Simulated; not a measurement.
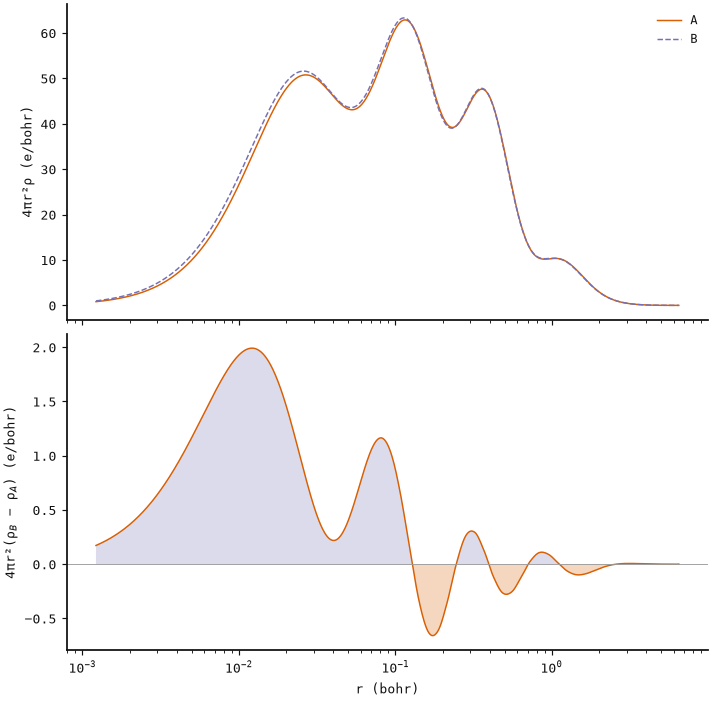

The niobium ion Nb²⁺ in [Kr] 4d3 (open shells shared over both j by 2j + 1) was computed with two values of the speed of light (atomic units): c = 13703.6; c = 171.295. Computed with the in-house radial solver: Dirac Kohn-Sham, PBE, spin-unpolarised, spherical densities, point nucleus.

The plot shows both radial densities and the radial density of run B less that of run A; on the logarithmic r axis, areas aren't charges.

Which run is A and which is B? Where does the charge move?

A is c = 13703.6; B is c = 171.295. B holds 0.17 electrons more than A where the difference is positive (most at r = 0.012 bohr) and 0.17 electrons fewer where it is negative (most at r = 0.17 bohr), with no net change.

Time and hardware: two timed runs behind this took 0.13 s of wall time each, on one thread (processor not recorded).
